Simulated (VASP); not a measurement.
## Efg calculation, with input and output: Au

System: Au (1 atom in the cell).
Method: Kohn-Sham DFT of a periodic cell, optPBE-vdW, VASP PAW PBE potentials, recommended, no spin polarisation (VASP 6.6.1).

The structure was built on a prototype by a generator; it need not be a known phase. It belongs to a series of runs on one base structure; here: cell strained at random at fixed volume.

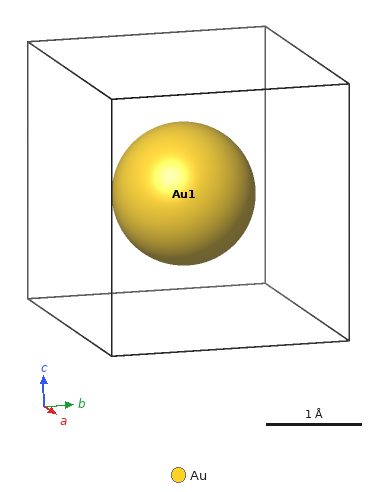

**Figure 1.** The structure (spheres-only view of the cell of the calculation, seen slightly off an axis; atoms are numbered from 1 in the order of the input).

**INCAR**
```
PREC     = Accurate       # precision mode
ENCUT    = 520            # plane-wave cutoff, eV
EDIFF    = 1E-8           # SCF threshold, eV
ISMEAR   = 1              # smearing method
SIGMA    = 0.1            # smearing width, eV
LREAL    = F              # projectors in reciprocal space
LASPH    = T              # aspherical terms in the spheres
NELM     = 100            # most SCF steps
ALGO     = Normal         # electronic algorithm
ISIF     = 2              # what is computed and relaxed
LWAVE    = F              # write WAVECAR
LCHARG   = F              # write CHGCAR
GGA      = OR             # functional
LUSE_VDW = T            
AGGAC    = 0.0          
LEFG     = T
```

**KPOINTS**
```
Automatic mesh
0
Gamma
  10 10 10
```

**POSCAR**
```
Au
2.8077
    0.999864301742     -0.015438615237     -0.000303451223
   -0.015438615237      0.948639811946     -0.008582825800
   -0.000303451223     -0.008582825800      0.989221070627
Au
1
Direct
    0.4894220000      0.4834150000      0.4898520000
```

Hardware: 1 thread of Intel Xeon (Sapphire Rapids), 64 GiB of memory available, shared host.

Launched with:
```bash
cat potpaw_PBE.64/Au/POTCAR > POTCAR
mpirun -np 1 vasp_std > vasp.out
```

**OSZICAR**
```
N       E                     dE             d eps       ncg     rms          rms(c)
DAV:   1     0.477920795473E+02    0.47792E+02   -0.58176E+03  9328   0.109E+03
DAV:   2     0.865095191034E-01   -0.47706E+02   -0.45363E+02  9384   0.197E+02
DAV:   3    -0.379971065000E+00   -0.46648E+00   -0.46434E+00 10860   0.207E+01
DAV:   4    -0.381533131348E+00   -0.15621E-02   -0.15614E-02 10166   0.124E+00
DAV:   5    -0.381546707386E+00   -0.13576E-04   -0.13576E-04 10176   0.116E-01    0.641E+00
DAV:   6    -0.142482024967E+00    0.23906E+00   -0.94709E-01  9252   0.904E+00    0.456E+00
DAV:   7    -0.134703468781E+00    0.77786E-02   -0.14741E-02  9909   0.118E+00    0.252E+00
DAV:   8    -0.132632966182E+00    0.20705E-02   -0.12390E-03  9296   0.339E-01    0.598E-02
DAV:   9    -0.132634056919E+00   -0.10907E-05   -0.67390E-05 10168   0.775E-02    0.102E-02
DAV:  10    -0.132640660608E+00   -0.66037E-05   -0.56495E-06  9663   0.296E-02    0.240E-03
DAV:  11    -0.132640681062E+00   -0.20455E-07   -0.26653E-07 10112   0.498E-03    0.461E-04
DAV:  12    -0.132640665725E+00    0.15337E-07   -0.80550E-09  8452   0.100E-03    0.284E-04
DAV:  13    -0.132640651222E+00    0.14503E-07   -0.45220E-09  4736   0.570E-04    0.518E-05
DAV:  14    -0.132640650743E+00    0.47953E-09   -0.19374E-10  4646   0.151E-04
   1 F= -.13264065E+00 E0= -.13256728E+00  d E =-.220113E-03
```

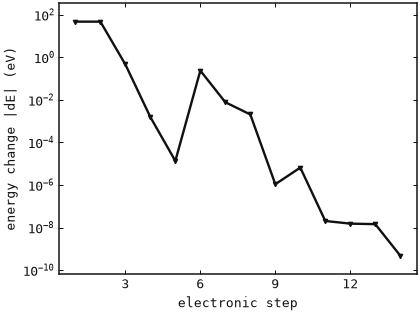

**Figure 2.** Convergence of the self-consistent field: energy change |dE| against the electronic step. It takes 14 electronic steps. The density is held fixed in the first few steps, and dE rises again when its update begins.

**Parts of OUTCAR**
```
PREC = Accurate
   ENCUT = 520
   EDIFF = 1E-8
   ISMEAR = 1
   LREAL = F
   LASPH = T
   NELM = 100
   ISIF = 2
   GGA = OR

 ion  position               nearest neighbor table
   1  0.489  0.483  0.490-

  LATTYP: Found a triclinic cell.
 ALAT       =     4.7423265641
 B/A-ratio  =     0.5856915656
 C/A-ratio  =     0.5920414222
 COS(alpha) =     0.0004762064
 COS(beta)  =     0.5745113761
 COS(gamma) =     0.5959248053

  Lattice vectors:

 A1 = (  -2.7648240000,  -2.6442470000,   2.8023860000)
 A2 = (  -0.0008520000,  -0.0240980000,   2.7774360000)
 A3 = (  -2.8073190000,   0.0433470000,   0.0008520000)

Analysis of symmetry for initial positions (statically):
=====================================================================
 Subroutine PRICEL returns:
 Original cell was already a primitive cell.

 Routine SETGRP: Setting up the symmetry group for a
 triclinic supercell.

 Subroutine GETGRP returns: Found  2 space group operations
 (whereof  1 operations were pure point group operations)
 out of a pool of  2 trial point group operations.

The static configuration has the point symmetry C_1 .
 The point group associated with its full space group is S_2 .

Analysis of symmetry for dynamics (positions and initial velocities):
=====================================================================
 Subroutine PRICEL returns:
 Original cell was already a primitive cell.

 Routine SETGRP: Setting up the symmetry group for a
 triclinic supercell.

 Subroutine GETGRP returns: Found  2 space group operations
 (whereof  1 operations were pure point group operations)
 out of a pool of  2 trial point group operations.

The dynamic configuration has the point symmetry C_1 .
 The point group associated with its full space group is S_2 .

 Subroutine INISYM returns: Found  2 space group operations
 (whereof  1 operations are pure point group operations),
 and found     1 'primitive' translations

----------------------------------------------------------------------------------------

                                     Primitive cell

  volume of cell :      20.7608

  direct lattice vectors                    reciprocal lattice vectors
     2.807319000 -0.043347000 -0.000852000     0.356301351  0.005800062  0.000159622
    -0.043347000  2.663496000 -0.024098000     0.005800062  0.375570297  0.003260358
    -0.000852000 -0.024098000  2.777436000     0.000159622  0.003260358  0.360072637

  length of vectors
     2.807653764  2.663957698  2.777540670     0.356348591  0.375629230  0.360087433

  position of ions in fractional coordinates (direct lattice)
     0.489422000  0.483415000  0.489852000

  ion indices of the primitive-cell ions
   primitive index   ion index
                 1           1

----------------------------------------------------------------------------------------

 KPOINTS: Automatic mesh

Automatic generation of k-mesh.
 Grid dimensions read from file:
 generate k-points for:   10   10   10

 Generating k-lattice:

  Cartesian coordinates                     Fractional coordinates (reciprocal lattice)
     0.035630135  0.000580006  0.000015962     0.100000000  0.000000000  0.000000000
     0.000580006  0.037557030  0.000326036     0.000000000  0.100000000  0.000000000
     0.000015962  0.000326036  0.036007264     0.000000000  0.000000000  0.100000000

  Length of vectors
     0.035634859  0.037562923  0.036008743

  Shift w.r.t. Gamma in fractional coordinates (k-lattice)
     0.000000000  0.000000000  0.000000000

 Subroutine IBZKPT returns following result:
 ===========================================

 Found    504 irreducible k-points:

 Following reciprocal coordinates:
            Coordinates               Weight
  0.000000  0.000000  0.000000      1.000000
  0.100000 -0.000000  0.000000      2.000000
  0.200000 -0.000000  0.000000      2.000000
  0.300000 -0.000000  0.000000      2.000000
  0.400000  0.000000  0.000000      2.000000
  0.500000 -0.000000  0.000000      1.000000
  0.000000  0.100000 -0.000000      2.000000
  0.100000  0.100000 -0.000000      2.000000
  0.200000  0.100000  0.000000      2.000000
  0.300000  0.100000  0.000000      2.000000
  0.400000  0.100000  0.000000      2.000000
  0.500000  0.100000  0.000000      2.000000
 -0.400000  0.100000  0.000000      2.000000
 -0.300000  0.100000  0.000000      2.000000
 -0.200000  0.100000 -0.000000      2.000000
 -0.100000  0.100000 -0.000000      2.000000
  0.000000  0.200000 -0.000000      2.000000
  0.100000  0.200000 -0.000000      2.000000
  0.200000  0.200000 -0.000000      2.000000
  0.300000  0.200000 -0.000000      2.000000
  0.400000  0.200000  0.000000      2.000000
  0.500000  0.200000  0.000000      2.000000
 -0.400000  0.200000  0.000000      2.000000
 -0.300000  0.200000  0.000000      2.000000
 [... further k-points ...]
   k-points           NKPTS =    504   k-points in BZ     NKDIM =    504   number of bands    NBANDS=      9
   number of dos      NEDOS =    301   number of ions     NIONS =      1
   total plane-waves  NPLWV =  11520
   dimension x,y,z NGX =    24 NGY =   20 NGZ =   24
   dimension x,y,z NGXF=    48 NGYF=   40 NGZF=   48
   ions per type =               1
   NGX,Y,Z   is equivalent  to a cutoff of  14.21, 12.48, 14.36 a.u.
   NGXF,Y,Z  is equivalent  to a cutoff of  28.42, 24.96, 28.73 a.u.
 SYSTEM =  unknown system
   PREC   = accura    normal or accurate (medium, high low for compatibility)
   ISTART =      0    job   : 0-new  1-cont  2-samecut
   ICHARG =      2    charge: 1-file 2-atom 10-const
   ISPIN  =      1    spin polarized calculation?
   LNONCOLLINEAR =      F non collinear calculations
   LSORBIT =      F    spin-orbit coupling
   LASPH  =      T    aspherical Exc in radial PAW
   ENCUT  =  520.0 eV  38.22 Ry    6.18 a.u.   5.22  4.95  5.16*2*pi/ulx,y,z
   NELM   =    100;   NELMIN=  2; NELMDL= -5     # of ELM steps
   EDIFF  = 0.1E-07   stopping-criterion for ELM
   LREAL  =      F    real-space projection
   EDIFFG = 0.1E-06   stopping-criterion for IOM
   NSW    =      0    number of steps for IOM
   IBRION =     -1    ionic relax: 0-MD 1-quasi-New 2-CG
   NFREE  =      0    steps in history (QN), initial steepest desc. (CG)
   ISIF   =      2    stress and relaxation
   ISYM   =      2    0-nonsym 1-usesym 2-fastsym
   POTIM  = 0.5000    time-step for ionic-motion
   TEBEG  =    0.0;   TEEND  =   0.0 temperature during run
   PSTRESS=    0.0 pullay stress
   NELECT =      11.0000    total number of electrons
   NUPDOWN=      -1.0000    fix difference up-down
   EMIN   =  10.00;   EMAX   =-10.00  energy-range for DOS
   EFERMI =   0.00;   METHOD = LEGACY
   ISMEAR =     1;   SIGMA  =   0.10  broadening in eV -4-tet -1-fermi 0-gaus
   EFERMI_NEDOS =   21; number of points for ismear=-14 and -15
   IALGO  =     38    algorithm
   IMIX   =      4    mixing-type and parameters
     AMIX     =   0.40;   BMIX     =  1.00
     AMIX_MAG =   1.60;   BMIX_MAG =  1.00
  volume/ion in A,a.u.               =      20.76       140.10
  Fermi-wavevector in a.u.,A,eV,Ry     =   1.324720  2.503358 23.876647  1.754884
  Thomas-Fermi vector in A             =   2.454234
   LORBIT       =      0    0 simple, 1 ext, 2 COOP (PROOUT), +10 PAW based schemes
   GGA     = OR    functional components
   LHFCALC =     F    Hartree Fock is set to
   AEXX    =    0.0000 exact exchange contribution
   IVDW_NL    =     1    kernel type
   BPARAM     = 6.3000
   IVDW    =     0    specifies the selected vdW correction
   LEPSILON=     F    determine dielectric tensor
   LRPA    =     F    only Hartree local field effects (RPA)
 non-spin polarized calculation
 Methfessel and Paxton  Order N= 1 SIGMA  =   0.10
  energy-cutoff  :      520.00
  volume of cell :       20.76
 maximum number of plane-waves:       572
 NGX is ok and might be reduce to    24
   NGX = 11   NGY =  9   NGZ = 11

 number of electron      11.0000001 magnetization

 Free energy of the ion-electron system (eV)
  ---------------------------------------------------
  ext. energy  EPLUGINS =         0.00000000
  ---------------------------------------------------
  free energy    TOTEN  =        -0.13264065 eV

  energy without entropy =       -0.13242054  energy(sigma->0) =       -0.13256728

 E-fermi :   6.2627     XC(G=0): -11.3546     alpha+bet :-11.4374

 val. band max:        6.2613728196   @ k =  -0.2000  -0.2000   0.4000
 cond. band min:       6.2689517246   @ k =   0.3000  -0.1000   0.4000
 fundamental gap:      0.0075789050
 Fermi energy:         6.2627026925

 k-point     1 :       0.0000    0.0000    0.0000
  band No.  band energies     occupation
      1      -1.4766      2.00000
      2       0.5161      2.00000
      3       0.8176      2.00000
      4       4.6654      2.00000
      5       4.8595      2.00000
      6       4.9040      2.00000
      7      19.2667      0.00000
      8      19.6686      0.00000
      9      21.3656      0.00000

 k-point     2 :       0.1000   -0.0000    0.0000
  band No.  band energies     occupation
      1      -1.2690      2.00000
      2       0.5682      2.00000
      3       0.9802      2.00000
      4       4.5293      2.00000
      5       4.7372      2.00000
      6       4.9134      2.00000
      7      17.6794      0.00000
      8      20.0329      0.00000
      9      21.7188      0.00000

 k-point     3 :       0.2000   -0.0000    0.0000
  band No.  band energies     occupation
      1      -0.7551      2.00000
      2       0.6771      2.00000
      3       1.5673      2.00000
      4       4.1913      2.00000
      5       4.4321      2.00000
      6       4.9392      2.00000
      7      14.9080      0.00000
      8      21.0256      0.00000
      9      22.6950      0.00000

 k-point     4 :       0.3000   -0.0000    0.0000
  band No.  band energies     occupation
      1      -0.2084      2.00000
      2       0.8027      2.00000
      3       2.7221      2.00000
      4       3.8055      2.00000
      5       4.0823      2.00000
      6       4.9717      2.00000
      7      12.1072      0.00000
      8      22.3924      0.00000
      9      23.9125      0.00000

 k-point     5 :       0.4000    0.0000    0.0000
  band No.  band energies     occupation
      1       0.1588      2.00000
      2       0.9126      2.00000
      3       3.5150      2.00000
      4       3.8146      2.00000
      5       4.4038      2.00000
      6       4.9982      2.00000
      7       9.5109      0.00000
      8      23.1308      0.00000
      9      23.7465      0.00000

 [... the levels of 18 k-points are left out ...]

 k-point    24 :      -0.3000    0.2000    0.0000
  band No.  band energies     occupation
      1       0.6634      2.00000
      2       1.5918      2.00000
      3       2.4461      2.00000
      4       3.8558      2.00000
      5       3.9012      2.00000
      6       4.3382      2.00000
      7      13.4369      0.00000
      8      18.9249      0.00000
      9      24.0182      0.00000

 [... further k-points ...]

------------------------ aborting loop because EDIFF is reached ----------------------------------------

  FORCE on cell =-STRESS in cart. coord.  units (eV):
  Direction    XX          YY          ZZ          XY          YZ          ZX
  --------------------------------------------------------------------------------------
  -------------------------------------------------------------------------------------
  Total       -0.3138043      1.3833151     -0.0892580     -0.0929024     -0.0555376     -0.0115662
  in kB      -24.2172574    106.7547344     -6.8883182     -7.1695690     -4.2860095     -0.8925990
  external PRESSURE =      25.2163863 kB  Pullay stress =       0.0000000 kB

 VOLUME and BASIS-vectors are now :
 -----------------------------------------------------------------------------
  energy-cutoff  :      520.00
  volume of cell :       20.76
      direct lattice vectors                 reciprocal lattice vectors
     2.807319000 -0.043347000 -0.000852000     0.356301351  0.005800062  0.000159622
    -0.043347000  2.663496000 -0.024098000     0.005800062  0.375570297  0.003260358
    -0.000852000 -0.024098000  2.777436000     0.000159622  0.003260358  0.360072637

 POSITION                                       TOTAL-FORCE (eV/Angst)
 -----------------------------------------------------------------------------------
      1.35259      1.25455      1.34847         0.000000     -0.000000      0.000000
 -----------------------------------------------------------------------------------
    total drift:                                0.000001      0.000004     -0.000002

  FREE ENERGIE OF THE ION-ELECTRON SYSTEM (eV)
  ---------------------------------------------------
  free  energy   TOTEN  =        -0.1326406507 eV

  energy  without entropy=       -0.1324205378  energy(sigma->0) =       -0.13256728

Total vdW correction in eV:      1.7879191

 Electric field gradients (V/A^2)
---------------------------------------------------------------------
 ion       V_xx      V_yy      V_zz      V_xy      V_xz      V_yz
---------------------------------------------------------------------
   1      40.829   -66.088    25.259    15.674     1.288     8.694
---------------------------------------------------------------------

 Electric field gradients after diagonalization (V/A^2)
 (convention: |V_zz| > |V_xx| > |V_yy|)
----------------------------------------------------------------------
 ion       V_xx      V_yy      V_zz     asymmetry (V_yy - V_xx)/ V_zz
----------------------------------------------------------------------
   1      43.439    25.652   -69.091       0.257
----------------------------------------------------------------------

           NMR quadrupolar parameters

 Cq : quadrupolar parameter    Cq=e*Q*V_zz/h
 eta: asymmetry parameters     (V_yy - V_xx)/ V_zz
 Q  : nuclear electric quadrupole moment in mb (millibarn)
----------------------------------------------------------------------
 ion       Cq(MHz)       eta       Q (mb)
----------------------------------------------------------------------
   1      -0.167       0.257       1.000
----------------------------------------------------------------------
```

**CONTCAR**
```
Au
   2.80770000000000
     0.9998643017419999   -0.0154386152370000   -0.0003034512230000
    -0.0154386152370000    0.9486398119459999   -0.0085828258000000
    -0.0003034512230000   -0.0085828258000000    0.9892210706270000
  Au
     1
Direct
     0.4894219999999976    0.4834150000000008    0.4898519999999991

  0.00000000E+00  0.00000000E+00  0.00000000E+00
```

**Summary**

| quantity | value |
| --- | --- |
| outcome | converged |
| space group (tolerance 0.01 Å) | P-1 (2) |
| electrons treated | 11 |
| free energy | −0.1326 eV |
| Fermi energy of the self-consistent step | 6.263 eV |
| gap on the k-point mesh | none (metallic) |
| pressure | 2.52 GPa |
| largest force (length of the vector) | under 0.001 eV/Å |
| wall time | 50 s |
| peak memory | 0.33 GiB |

**Remarks**

Spin–orbit coupling is left out, which matters for Au.
